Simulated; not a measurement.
# States layer by layer in Bi₂Te₃ quintuple layer bilayer

The density of states of Bi₂Te₃ quintuple layer bilayer, projected onto the atoms of each layer (PBE-D3(BJ), 12 × 12 k-points in the plane). Symbols along the top name the layers, the dashed line is the valence edge. The brightest or darkest 1 % of values share one colour.

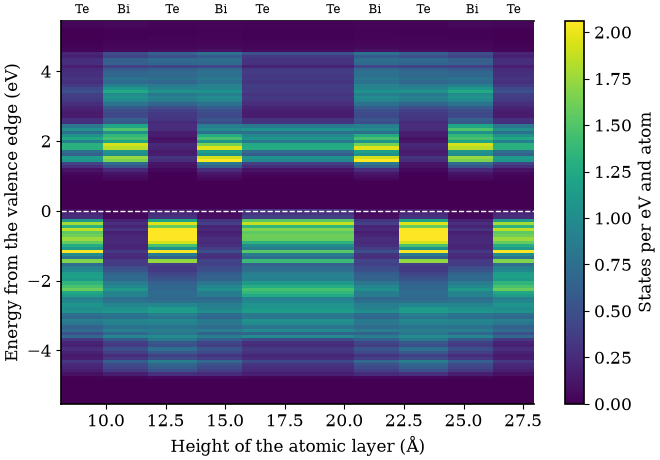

On this mesh of k-points the gap is 0.74 eV, and no layer has states in it. In the top 1 eV of the valence band the Te layers at 12.8 and 23.3 Å have the most states per atom (1.47 per eV), in the lowest 1 eV of the conduction band the Bi layers at 14.8 and 21.3 Å (0.68). Spin–orbit coupling is left out.

Values given without a source come from calculations.

Cost of the run (SCF, bands and DOS, PBE-D3(BJ), Bi2Te3, 10 atoms, k-mesh 12×12×1, cutoff 420 eV): 57 s of wall time on 8 threads of Arm Neoverse V2, shared host.
